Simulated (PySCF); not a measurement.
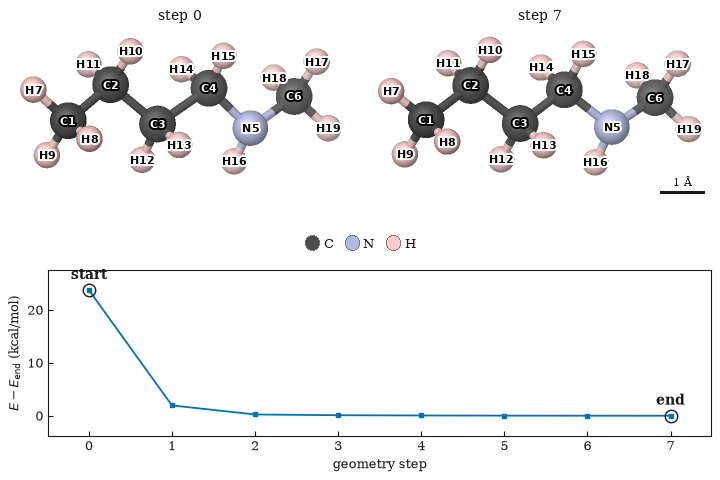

First and last geometry of a relaxation of C$_{5}$H$_{13}$N, with the history of the run. A ball-and-stick model, seen at a tilt.

The start comes from MMFF94s. Its atoms were then displaced at random by about 0.03 Å.

Level of theory: PBE0-D3(BJ)/def2-SVP geometry optimisation, gas phase (PySCF 2.14.0, density-fitted response routines). 

Q: What do the curves and the structures tell?

A: It converged. After 7 geometry steps the energy has fallen by 23.7 kcal/mol. The atom that moves furthest after the best rigid fit is H13 (0.13 Å). By element the largest moves are H 0.13 Å, C 0.12 Å, N 0.05 Å. Some distances before and after: C3–C4 1.671 → 1.518 Å, C4–H15 1.037 → 1.106 Å, C1–H9 1.043 → 1.102 Å, C1–C2 1.461 → 1.520 Å. Among the angles between lasting bonds that change: C3–C4–H14 99.1° → 109.2°, N5–C4–H15 117.5° → 108.1°, C2–C1–H9 119.6° → 111.3°. The run took 69 s on 1 thread of Arm Neoverse V1, with other jobs on the host.
